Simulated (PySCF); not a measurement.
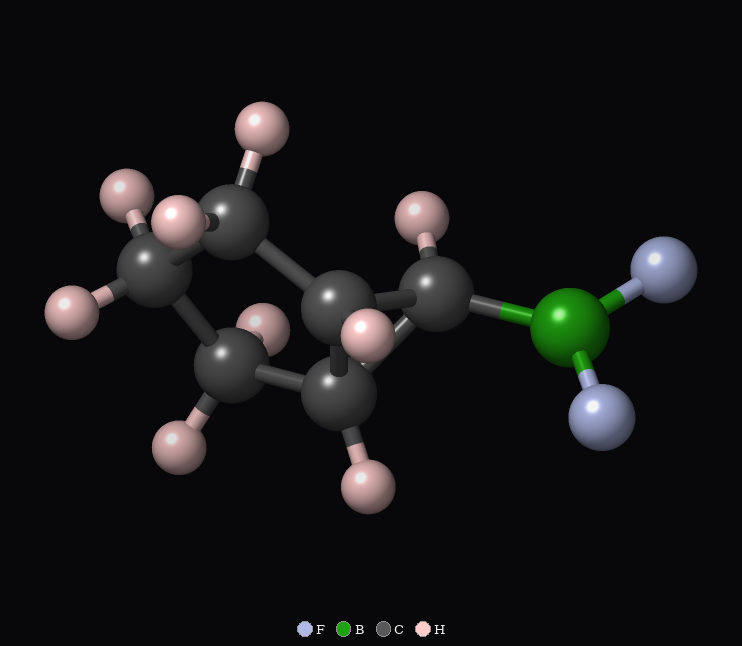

The geometry was computed by an optimisation with GFN2-xTB. No frequency run is at hand to confirm it as a minimum. Method: PBE0/pcSseg-1, gas phase (PySCF 2.14.0).

What does the calculation give?

The species is C6H9BF2 (`FB(F)[C@H]1[C@@H]2CCC[C@@H]21`).
- dipole moment: 2.59 D
- HOMO energy (Kohn–Sham orbital): −8.13 eV
- LUMO energy (Kohn–Sham orbital): 0.33 eV
- HOMO–LUMO gap: 8.46 eV

The geometry is semi-empirical. Around B such bond lengths and angles can be off by a tenth of an ångström or more and by several degrees, and values that hang on the shape move with them.

Cost: the PBE0/pcSseg-1 NMR shielding run behind this (18 atoms in its input) took 2.1 min on one thread of Intel Xeon at 2.5 GHz, with a peak memory of 0.9 GiB. The host was shared with other jobs.
